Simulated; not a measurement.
SiH₄S: single-point calculation

- system: SiH₄S
- method: B2PLYP/def2-SVP, RKS

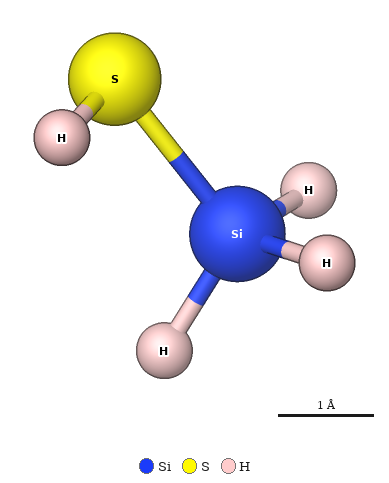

**Figure 1.** The structure (ball-and-stick view, seen at a tilt).

### The input
```yaml
crystal:
  periodic: [false, false, false]
  atoms:
    - {symbol: Si, position_ang: [-0.176830, -0.252720, -0.428320]}
    - {symbol: S, position_ang: [0.900270, -0.001920, 1.400480]}
    - {symbol: H, position_ang: [-1.636830, -0.063620, -0.233920]}
    - {symbol: H, position_ang: [0.101570, -1.647620, -0.844820]}
    - {symbol: H, position_ang: [0.292770, 0.691880, -1.473420]}
    - {symbol: H, position_ang: [0.519070, 1.273980, 1.579980]}
basis:
  gaussian: {orbitals: def2-SVP}
hamiltonian: {xc: {name: B2PLYP}}
correlation: {frozen_orbitals: {H: 0, S: 5, Si: 5}}
```

Run as:
```bash
dft run input.yaml --threads 1 --pin off --max-ram 2610MiB --events-out events.jsonl --progress --plain --runs-dir runs
```

### What the program printed
```
Functional definition: B2PLYP
  name "B2PLYP"
  parameter a = 0.53
  parameter c = 0.27
  exchange = (1 - a)*b88_x + a*exact_x
  correlation = (1 - c)*lyp_c + c*(mp2_os + mp2_ss)
534 factors; integrals over basis functions are off by at most 1.1e-3 eV
mean field evaluation 1: about -18762.6132 eV, gradient 9.2e0 eV
mean field evaluation 2: about -18762.6715 eV, gradient 9.3e0 eV
mean field evaluation 4: about -18762.9779 eV, gradient 8.9e-1 eV
mean field evaluation 8: about -18762.9818 eV, gradient 7.6e-3 eV
mean field -18762.98177000 eV, -689.5268620416 hartree, gradient 4.0e-6 eV, S^2 0.000000; 0 other end points of the search recorded, 0 dependent functions left out
10 core orbitals not correlated: weight in the atoms' cores, before any rotation towards them, 1.000 or more for the frozen orbitals, at most 0.000 for the correlated occupied ones
reference -18762.98190369 eV, -689.5268669547 hartree; 7, 7 occupied and 39, 39 virtual orbitals, 534 factors
second order -8.01174141 eV of doubles, -0.00000000 eV of singles
Total energy: -18765.14507387 eV, -689.6063619927 hartree
```

### Summary

| quantity | value |
| --- | --- |
| outcome | converged |
| total energy | −689.606362 hartree |
| SCF energy | −689.526867 hartree |
| basis functions | 56 |
| SCF solution under orbital rotations | stable |
| hardware | 1 thread of Intel Xeon @ 2.50GHz (Skylake/Cascade Lake), 189 GiB of memory available, shared host |
| wall time | 4.5 s |
| peak memory | 0.1 GiB |
